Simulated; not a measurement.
## CH₅ClSn: molecular dynamics (part 1 of 4)

CH₅ClSn, computed with RHF/def2-SVP.

It belongs to a series of runs on one base structure; here: dynamics from the highest image of the converged band. Figures and captions count atoms from 1; the log counts them from 0 in places.

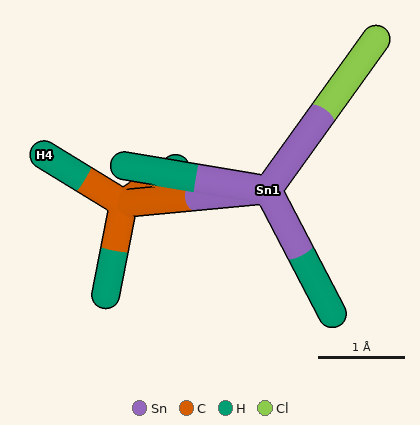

*The starting structure (stick view, seen at a tilt; atoms are numbered from 1 in the order of the input). Sticks mark near contacts.*

Bond lengths as drawn: Cl–Sn 2.38 Å, C–H 1.09 Å, C–Sn 2.46 Å and H–Sn 1.69 Å.

**The input**
```yaml
crystal:
  periodic: [false, false, false]
  atoms:
    - { symbol: Sn, position_ang: [0.318945, -0.152956, -0.439041] }
    - { symbol: C, position_ang: [1.156034, -0.040552, 1.869845] }
    - { symbol: H, position_ang: [0.867834, -0.978044, 2.34098] }
    - { symbol: H, position_ang: [2.209005, 0.170528, 2.041489] }
    - { symbol: H, position_ang: [0.550967, 0.799486, 2.207987] }
    - { symbol: H, position_ang: [1.860243, -0.346186, 0.229941] }
    - { symbol: Cl, position_ang: [-0.365646, 2.119906, -0.560893] }
    - { symbol: H, position_ang: [-1.054582, -1.025383, 0.024891] }
basis:
  gaussian: { orbitals: def2-SVP }
hamiltonian:
  xc: hf
md:
  timestep: 0.5
  n_steps: 200
  ensemble: nve
  temperature: 300.0
  initial_velocities: maxwell_boltzmann
  seed: 6821
```

Command:
```bash
dft run input.yaml --threads 1 --pin off --max-ram 2048MiB --backend cpu --events-out ev --progress --plain --runs-dir out
```

**What the program printed**
```
Engine: dft, aarch64-unknown-linux-gnu
Functional definition: HF
  exchange = exact_x
  correlation = 0
978 factors; integrals over basis functions are off by at most 4.1e-4 eV
mean field evaluation 1: about -19408.9159 eV, gradient 2.6e1 eV
mean field evaluation 2: about -19409.0013 eV, gradient 2.6e1 eV
mean field evaluation 4: about -19411.3850 eV, gradient 2.5e0 eV
mean field evaluation 8: about -19411.4355 eV, gradient 1.2e-1 eV
mean field -19411.43564436 eV, -713.3571023865 hartree, gradient 2.2e-5 eV, S^2 0.000000; 0 other end points of the search recorded, 0 dependent functions left out
the calculation of the forces begins
reference -19411.43564436 eV, -713.3571023865 hartree; 25, 25 occupied and 58, 58 virtual orbitals, 978 factors
md step     0: t =     0.00 fs  T =   300.0 K  F+E_penalty+E_count = -19411.43564436 eV  E_kin = 0.232668 eV  conserved = -19411.20297636 eV  (36 SCF iters)
these checks for a lower state are left out or cut short: starts, cluster_reference, orbital_swaps, neighbouring_geometries, increment
978 factors; integrals over basis functions are off by at most 4.6e-4 eV
mean field evaluation 16: about -19411.4296 eV, gradient 6.6e-4 eV
mean field -19411.42957001 eV, -713.3568791584 hartree, gradient 6.1e-5 eV, S^2 0.000000; 0 other end points of the search recorded, 0 dependent functions left out
the calculation of the forces begins
reference -19411.42957001 eV, -713.3568791584 hartree; 25, 25 occupied and 58, 58 virtual orbitals, 978 factors
md step     1: t =     0.50 fs  T =   292.3 K  F+E_penalty+E_count = -19411.42957001 eV  E_kin = 0.226687 eV  conserved = -19411.20288303 eV  (38 SCF iters)
[... from here on the SCF iterations and repeated set-up lines of each step are left out, up to the last step ...]
md step     2: t =     1.00 fs  T =   271.3 K  F+E_penalty+E_count = -19411.41300860 eV  E_kin = 0.210428 eV  conserved = -19411.20258050 eV  (38 SCF iters)
md step     3: t =     1.50 fs  T =   243.1 K  F+E_penalty+E_count = -19411.39072796 eV  E_kin = 0.188563 eV  conserved = -19411.20216478 eV  (39 SCF iters)
md step     4: t =     2.00 fs  T =   215.8 K  F+E_penalty+E_count = -19411.36917930 eV  E_kin = 0.167377 eV  conserved = -19411.20180260 eV  (38 SCF iters)
md step     5: t =     2.50 fs  T =   196.4 K  F+E_penalty+E_count = -19411.35395310 eV  E_kin = 0.152308 eV  conserved = -19411.20164515 eV  (38 SCF iters)
md step     6: t =     3.00 fs  T =   188.0 K  F+E_penalty+E_count = -19411.34750704 eV  E_kin = 0.145775 eV  conserved = -19411.20173248 eV  (30 SCF iters)
md step     7: t =     3.50 fs  T =   189.0 K  F+E_penalty+E_count = -19411.34855325 eV  E_kin = 0.146581 eV  conserved = -19411.20197204 eV  (30 SCF iters)
md step     8: t =     4.00 fs  T =   195.0 K  F+E_penalty+E_count = -19411.35341851 eV  E_kin = 0.151209 eV  conserved = -19411.20220990 eV  (30 SCF iters)
md step     9: t =     4.50 fs  T =   201.2 K  F+E_penalty+E_count = -19411.35835339 eV  E_kin = 0.156025 eV  conserved = -19411.20232830 eV  (29 SCF iters)
md step    10: t =     5.00 fs  T =   205.1 K  F+E_penalty+E_count = -19411.36136554 eV  E_kin = 0.159073 eV  conserved = -19411.20229286 eV  (30 SCF iters)
md step    11: t =     5.50 fs  T =   207.2 K  F+E_penalty+E_count = -19411.36282953 eV  E_kin = 0.160692 eV  conserved = -19411.20213800 eV  (38 SCF iters)
md step    12: t =     6.00 fs  T =   210.3 K  F+E_penalty+E_count = -19411.36502625 eV  E_kin = 0.163100 eV  conserved = -19411.20192667 eV  (39 SCF iters)
md step    13: t =     6.50 fs  T =   218.5 K  F+E_penalty+E_count = -19411.37119465 eV  E_kin = 0.169478 eV  conserved = -19411.20171664 eV  (39 SCF iters)
md step    14: t =     7.00 fs  T =   236.1 K  F+E_penalty+E_count = -19411.38461847 eV  E_kin = 0.183074 eV  conserved = -19411.20154409 eV  (38 SCF iters)
md step    15: t =     7.50 fs  T =   266.4 K  F+E_penalty+E_count = -19411.40802487 eV  E_kin = 0.206604 eV  conserved = -19411.20142103 eV  (36 SCF iters)
md step    16: t =     8.00 fs  T =   312.1 K  F+E_penalty+E_count = -19411.44337296 eV  E_kin = 0.242038 eV  conserved = -19411.20133522 eV  (37 SCF iters)
md step    17: t =     8.50 fs  T =   374.9 K  F+E_penalty+E_count = -19411.49203662 eV  E_kin = 0.290785 eV  conserved = -19411.20125176 eV  (36 SCF iters)
md step    18: t =     9.00 fs  T =   456.8 K  F+E_penalty+E_count = -19411.55537359 eV  E_kin = 0.354259 eV  conserved = -19411.20111488 eV  (36 SCF iters)
md step    19: t =     9.50 fs  T =   560.6 K  F+E_penalty+E_count = -19411.63565912 eV  E_kin = 0.434806 eV  conserved = -19411.20085308 eV  (36 SCF iters)
md step    20: t =    10.00 fs  T =   692.2 K  F+E_penalty+E_count = -19411.73726949 eV  E_kin = 0.536862 eV  conserved = -19411.20040775 eV  (36 SCF iters)
md step    21: t =    10.50 fs  T =   861.2 K  F+E_penalty+E_count = -19411.86768422 eV  E_kin = 0.667885 eV  conserved = -19411.19979915 eV  (35 SCF iters)
md step    22: t =    11.00 fs  T =  1080.6 K  F+E_penalty+E_count = -19412.03730097 eV  E_kin = 0.838050 eV  conserved = -19411.19925068 eV  (35 SCF iters)
md step    23: t =    11.50 fs  T =  1362.8 K  F+E_penalty+E_count = -19412.25625511 eV  E_kin = 1.056896 eV  conserved = -19411.19935874 eV  (34 SCF iters)
md step    24: t =    12.00 fs  T =  1707.9 K  F+E_penalty+E_count = -19412.52585051 eV  E_kin = 1.324597 eV  conserved = -19411.20125317 eV  (33 SCF iters)
md step    25: t =    12.50 fs  T =  2083.7 K  F+E_penalty+E_count = -19412.82262578 eV  E_kin = 1.616030 eV  conserved = -19411.20659609 eV  (32 SCF iters)
md step    26: t =    13.00 fs  T =  2397.3 K  F+E_penalty+E_count = -19413.07620040 eV  E_kin = 1.859268 eV  conserved = -19411.21693247 eV  (32 SCF iters)
md step    27: t =    13.50 fs  T =  2479.6 K  F+E_penalty+E_count = -19413.15381860 eV  E_kin = 1.923114 eV  conserved = -19411.23070498 eV  (32 SCF iters)
md step    28: t =    14.00 fs  T =  2146.3 K  F+E_penalty+E_count = -19412.90056197 eV  E_kin = 1.664617 eV  conserved = -19411.23594452 eV  (31 SCF iters)
md step    29: t =    14.50 fs  T =  1440.9 K  F+E_penalty+E_count = -19412.32874227 eV  E_kin = 1.117475 eV  conserved = -19411.21126678 eV  (26 SCF iters)
md step    30: t =    15.00 fs  T =   901.9 K  F+E_penalty+E_count = -19411.87214072 eV  E_kin = 0.699508 eV  conserved = -19411.17263273 eV  (27 SCF iters)
md step    31: t =    15.50 fs  T =  1149.7 K  F+E_penalty+E_count = -19412.07578371 eV  E_kin = 0.891652 eV  conserved = -19411.18413152 eV  (26 SCF iters)
md step    32: t =    16.00 fs  T =  2010.3 K  F+E_penalty+E_count = -19412.78402170 eV  E_kin = 1.559094 eV  conserved = -19411.22492817 eV  (34 SCF iters)
md step    33: t =    16.50 fs  T =  2777.5 K  F+E_penalty+E_count = -19413.39143271 eV  E_kin = 2.154110 eV  conserved = -19411.23732307 eV  (34 SCF iters)
md step    34: t =    17.00 fs  T =  3091.6 K  F+E_penalty+E_count = -19413.62472920 eV  E_kin = 2.397744 eV  conserved = -19411.22698562 eV  (33 SCF iters)
md step    35: t =    17.50 fs  T =  3027.4 K  F+E_penalty+E_count = -19413.56221966 eV  E_kin = 2.347954 eV  conserved = -19411.21426529 eV  (33 SCF iters)
md step    36: t =    18.00 fs  T =  2776.7 K  F+E_penalty+E_count = -19413.35963343 eV  E_kin = 2.153489 eV  conserved = -19411.20614400 eV  (34 SCF iters)
md step    37: t =    18.50 fs  T =  2481.6 K  F+E_penalty+E_count = -19413.12686451 eV  E_kin = 1.924633 eV  conserved = -19411.20223136 eV  (35 SCF iters)
md step    38: t =    19.00 fs  T =  2215.8 K  F+E_penalty+E_count = -19412.91925102 eV  E_kin = 1.718451 eV  conserved = -19411.20079993 eV  (34 SCF iters)
md step    39: t =    19.50 fs  T =  2007.5 K  F+E_penalty+E_count = -19412.75749357 eV  E_kin = 1.556959 eV  conserved = -19411.20053423 eV  (36 SCF iters)
md step    40: t =    20.00 fs  T =  1862.8 K  F+E_penalty+E_count = -19412.64535278 eV  E_kin = 1.444686 eV  conserved = -19411.20066628 eV  (36 SCF iters)
md step    41: t =    20.50 fs  T =  1779.0 K  F+E_penalty+E_count = -19412.58056279 eV  E_kin = 1.379753 eV  conserved = -19411.20081004 eV  (36 SCF iters)
md step    42: t =    21.00 fs  T =  1753.2 K  F+E_penalty+E_count = -19412.56050933 eV  E_kin = 1.359694 eV  conserved = -19411.20081518 eV  (37 SCF iters)
md step    43: t =    21.50 fs  T =  1784.4 K  F+E_penalty+E_count = -19412.58454585 eV  E_kin = 1.383873 eV  conserved = -19411.20067259 eV  (36 SCF iters)
md step    44: t =    22.00 fs  T =  1874.5 K  F+E_penalty+E_count = -19412.65424220 eV  E_kin = 1.453789 eV  conserved = -19411.20045370 eV  (34 SCF iters)
md step    45: t =    22.50 fs  T =  2027.1 K  F+E_penalty+E_count = -19412.77240997 eV  E_kin = 1.572138 eV  conserved = -19411.20027158 eV  (34 SCF iters)
md step    46: t =    23.00 fs  T =  2245.1 K  F+E_penalty+E_count = -19412.94147858 eV  E_kin = 1.741222 eV  conserved = -19411.20025687 eV  (33 SCF iters)
md step    47: t =    23.50 fs  T =  2528.5 K  F+E_penalty+E_count = -19413.16157319 eV  E_kin = 1.961010 eV  conserved = -19411.20056336 eV  (34 SCF iters)
md step    48: t =    24.00 fs  T =  2871.2 K  F+E_penalty+E_count = -19413.42823514 eV  E_kin = 2.226814 eV  conserved = -19411.20142081 eV  (34 SCF iters)
md step    49: t =    24.50 fs  T =  3256.8 K  F+E_penalty+E_count = -19413.72907366 eV  E_kin = 2.525836 eV  conserved = -19411.20323740 eV  (33 SCF iters)
md step    50: t =    25.00 fs  T =  3650.7 K  F+E_penalty+E_count = -19414.03803548 eV  E_kin = 2.831352 eV  conserved = -19411.20668325 eV  (31 SCF iters)
md step    51: t =    25.50 fs  T =  3989.5 K  F+E_penalty+E_count = -19414.30660486 eV  E_kin = 3.094133 eV  conserved = -19411.21247145 eV  (32 SCF iters)
md step    52: t =    26.00 fs  T =  4172.8 K  F+E_penalty+E_count = -19414.45637093 eV  E_kin = 3.236278 eV  conserved = -19411.22009292 eV  (32 SCF iters)
md step    53: t =    26.50 fs  T =  4084.9 K  F+E_penalty+E_count = -19414.39282994 eV  E_kin = 3.168051 eV  conserved = -19411.22477890 eV  (32 SCF iters)
md step    54: t =    27.00 fs  T =  3692.7 K  F+E_penalty+E_count = -19414.08032797 eV  E_kin = 2.863893 eV  conserved = -19411.21643528 eV  (32 SCF iters)
md step    55: t =    27.50 fs  T =  3196.6 K  F+E_penalty+E_count = -19413.67298469 eV  E_kin = 2.479183 eV  conserved = -19411.19380145 eV  (32 SCF iters)
md step    56: t =    28.00 fs  T =  2983.0 K  F+E_penalty+E_count = -19413.49639085 eV  E_kin = 2.313469 eV  conserved = -19411.18292164 eV  (33 SCF iters)
md step    57: t =    28.50 fs  T =  3220.7 K  F+E_penalty+E_count = -19413.69746017 eV  E_kin = 2.497833 eV  conserved = -19411.19962696 eV  (33 SCF iters)
md step    58: t =    29.00 fs  T =  3650.5 K  F+E_penalty+E_count = -19414.04948248 eV  E_kin = 2.831218 eV  conserved = -19411.21826445 eV  (33 SCF iters)
md step    59: t =    29.50 fs  T =  3929.5 K  F+E_penalty+E_count = -19414.26913221 eV  E_kin = 3.047547 eV  conserved = -19411.22158496 eV  (33 SCF iters)
md step    60: t =    30.00 fs  T =  3939.6 K  F+E_penalty+E_count = -19414.27125237 eV  E_kin = 3.055414 eV  conserved = -19411.21583851 eV  (33 SCF iters)
md step    61: t =    30.50 fs  T =  3744.7 K  F+E_penalty+E_count = -19414.11344900 eV  E_kin = 2.904257 eV  conserved = -19411.20919213 eV  (32 SCF iters)
md step    62: t =    31.00 fs  T =  3452.6 K  F+E_penalty+E_count = -19413.88215253 eV  E_kin = 2.677660 eV  conserved = -19411.20449207 eV  (32 SCF iters)
md step    63: t =    31.50 fs  T =  3148.5 K  F+E_penalty+E_count = -19413.64356434 eV  E_kin = 2.441828 eV  conserved = -19411.20173611 eV  (33 SCF iters)
md step    64: t =    32.00 fs  T =  2885.6 K  F+E_penalty+E_count = -19413.43826806 eV  E_kin = 2.237971 eV  conserved = -19411.20029710 eV  (33 SCF iters)
md step    65: t =    32.50 fs  T =  2692.9 K  F+E_penalty+E_count = -19413.28814767 eV  E_kin = 2.088500 eV  conserved = -19411.19964791 eV  (37 SCF iters)
md step    66: t =    33.00 fs  T =  2583.9 K  F+E_penalty+E_count = -19413.20340886 eV  E_kin = 2.003964 eV  conserved = -19411.19944516 eV  (34 SCF iters)
md step    67: t =    33.50 fs  T =  2563.3 K  F+E_penalty+E_count = -19413.18747955 eV  E_kin = 1.988000 eV  conserved = -19411.19947963 eV  (34 SCF iters)
md step    68: t =    34.00 fs  T =  2630.9 K  F+E_penalty+E_count = -19413.24009985 eV  E_kin = 2.040455 eV  conserved = -19411.19964498 eV  (34 SCF iters)
md step    69: t =    34.50 fs  T =  2783.8 K  F+E_penalty+E_count = -19413.35891413 eV  E_kin = 2.158972 eV  conserved = -19411.19994208 eV  (33 SCF iters)
md step    70: t =    35.00 fs  T =  3015.8 K  F+E_penalty+E_count = -19413.53945775 eV  E_kin = 2.338947 eV  conserved = -19411.20051080 eV  (34 SCF iters)
md step    71: t =    35.50 fs  T =  3315.5 K  F+E_penalty+E_count = -19413.77308581 eV  E_kin = 2.571399 eV  conserved = -19411.20168699 eV  (34 SCF iters)
md step    72: t =    36.00 fs  T =  3659.3 K  F+E_penalty+E_count = -19414.04211453 eV  E_kin = 2.838036 eV  conserved = -19411.20407829 eV  (32 SCF iters)
md step    73: t =    36.50 fs  T =  4000.8 K  F+E_penalty+E_count = -19414.31141273 eV  E_kin = 3.102841 eV  conserved = -19411.20857200 eV  (32 SCF iters)
md step    74: t =    37.00 fs  T =  4256.8 K  F+E_penalty+E_count = -19414.51729457 eV  E_kin = 3.301415 eV  conserved = -19411.21587909 eV  (32 SCF iters)
md step    75: t =    37.50 fs  T =  4304.0 K  F+E_penalty+E_count = -19414.56255157 eV  E_kin = 3.337989 eV  conserved = -19411.22456231 eV  (32 SCF iters)
md step    76: t =    38.00 fs  T =  4024.7 K  F+E_penalty+E_count = -19414.34843164 eV  E_kin = 3.121421 eV  conserved = -19411.22701078 eV  (31 SCF iters)
md step    77: t =    38.50 fs  T =  3458.0 K  F+E_penalty+E_count = -19413.89286518 eV  E_kin = 2.681902 eV  conserved = -19411.21096352 eV  (32 SCF iters)
md step    78: t =    39.00 fs  T =  2958.3 K  F+E_penalty+E_count = -19413.47838297 eV  E_kin = 2.294310 eV  conserved = -19411.18407277 eV  (33 SCF iters)
md step    79: t =    39.50 fs  T =  2978.5 K  F+E_penalty+E_count = -19413.49425842 eV  E_kin = 2.310004 eV  conserved = -19411.18425451 eV  (34 SCF iters)
md step    80: t =    40.00 fs  T =  3513.7 K  F+E_penalty+E_count = -19413.93685362 eV  E_kin = 2.725102 eV  conserved = -19411.21175127 eV  (32 SCF iters)
md step    81: t =    40.50 fs  T =  4099.8 K  F+E_penalty+E_count = -19414.40794257 eV  E_kin = 3.179661 eV  conserved = -19411.22828199 eV  (32 SCF iters)
md step    82: t =    41.00 fs  T =  4375.1 K  F+E_penalty+E_count = -19414.61887779 eV  E_kin = 3.393187 eV  conserved = -19411.22569090 eV  (32 SCF iters)
md step    83: t =    41.50 fs  T =  4304.1 K  F+E_penalty+E_count = -19414.55445735 eV  E_kin = 3.338060 eV  conserved = -19411.21639762 eV  (32 SCF iters)
md step    84: t =    42.00 fs  T =  4016.1 K  F+E_penalty+E_count = -19414.32306695 eV  E_kin = 3.114703 eV  conserved = -19411.20836346 eV  (32 SCF iters)
md step    85: t =    42.50 fs  T =  3649.0 K  F+E_penalty+E_count = -19414.03337833 eV  E_kin = 2.830047 eV  conserved = -19411.20333112 eV  (32 SCF iters)
md step    86: t =    43.00 fs  T =  3296.9 K  F+E_penalty+E_count = -19413.75774501 eV  E_kin = 2.556963 eV  conserved = -19411.20078219 eV  (32 SCF iters)
md step    87: t =    43.50 fs  T =  3010.0 K  F+E_penalty+E_count = -19413.53425603 eV  E_kin = 2.334419 eV  conserved = -19411.19983684 eV  (33 SCF iters)
md step    88: t =    44.00 fs  T =  2808.2 K  F+E_penalty+E_count = -19413.37767664 eV  E_kin = 2.177956 eV  conserved = -19411.19972034 eV  (37 SCF iters)
md step    89: t =    44.50 fs  T =  2695.3 K  F+E_penalty+E_count = -19413.29027297 eV  E_kin = 2.090401 eV  conserved = -19411.19987170 eV  (33 SCF iters)
md step    90: t =    45.00 fs  T =  2669.1 K  F+E_penalty+E_count = -19413.27001224 eV  E_kin = 2.070023 eV  conserved = -19411.19998908 eV  (33 SCF iters)
md step    91: t =    45.50 fs  T =  2727.2 K  F+E_penalty+E_count = -19413.31512566 eV  E_kin = 2.115113 eV  conserved = -19411.20001240 eV  (33 SCF iters)
md step    92: t =    46.00 fs  T =  2869.0 K  F+E_penalty+E_count = -19413.42511119 eV  E_kin = 2.225054 eV  conserved = -19411.20005737 eV  (33 SCF iters)
md step    93: t =    46.50 fs  T =  3092.9 K  F+E_penalty+E_count = -19413.59905186 eV  E_kin = 2.398695 eV  conserved = -19411.20035681 eV  (34 SCF iters)
md step    94: t =    47.00 fs  T =  3392.2 K  F+E_penalty+E_count = -19413.83212705 eV  E_kin = 2.630881 eV  conserved = -19411.20124562 eV  (33 SCF iters)
md step    95: t =    47.50 fs  T =  3748.9 K  F+E_penalty+E_count = -19414.11065067 eV  E_kin = 2.907471 eV  conserved = -19411.20318008 eV  (33 SCF iters)
md step    96: t =    48.00 fs  T =  4124.6 K  F+E_penalty+E_count = -19414.40559960 eV  E_kin = 3.198893 eV  conserved = -19411.20670692 eV  (32 SCF iters)
md step    97: t =    48.50 fs  T =  4452.9 K  F+E_penalty+E_count = -19414.66560681 eV  E_kin = 3.453484 eV  conserved = -19411.21212326 eV  (32 SCF iters)
md step    98: t =    49.00 fs  T =  4637.9 K  F+E_penalty+E_count = -19414.81530949 eV  E_kin = 3.597003 eV  conserved = -19411.21830646 eV  (33 SCF iters)
md step    99: t =    49.50 fs  T =  4584.8 K  F+E_penalty+E_count = -19414.77647282 eV  E_kin = 3.555777 eV  conserved = -19411.22069532 eV  (32 SCF iters)
md step   100: t =    50.00 fs  T =  4285.8 K  F+E_penalty+E_count = -19414.53619601 eV  E_kin = 3.323897 eV  conserved = -19411.21229897 eV  (33 SCF iters)
md step   101: t =    50.50 fs  T =  3917.9 K  F+E_penalty+E_count = -19414.23393358 eV  E_kin = 3.038545 eV  conserved = -19411.19538848 eV  (33 SCF iters)
md step   102: t =    51.00 fs  T =  3764.0 K  F+E_penalty+E_count = -19414.10857845 eV  E_kin = 2.919225 eV  conserved = -19411.18935331 eV  (33 SCF iters)
md step   103: t =    51.50 fs  T =  3920.3 K  F+E_penalty+E_count = -19414.24232762 eV  E_kin = 3.040434 eV  conserved = -19411.20189358 eV  (32 SCF iters)
md step   104: t =    52.00 fs  T =  4190.6 K  F+E_penalty+E_count = -19414.46477232 eV  E_kin = 3.250057 eV  conserved = -19411.21471490 eV  (33 SCF iters)
md step   105: t =    52.50 fs  T =  4339.5 K  F+E_penalty+E_count = -19414.58221813 eV  E_kin = 3.365545 eV  conserved = -19411.21667339 eV  (32 SCF iters)
md step   106: t =    53.00 fs  T =  4293.9 K  F+E_penalty+E_count = -19414.54245018 eV  E_kin = 3.330189 eV  conserved = -19411.21226161 eV  (32 SCF iters)
md step   107: t =    53.50 fs  T =  4106.2 K  F+E_penalty+E_count = -19414.39204013 eV  E_kin = 3.184581 eV  conserved = -19411.20745889 eV  (32 SCF iters)
```

Cost: the run behind this (8 atoms in its input) needed 5.9 min on one thread of Arm Neoverse V1, with a peak memory of 0.19 GiB. The host was shared, and the program was a development build.
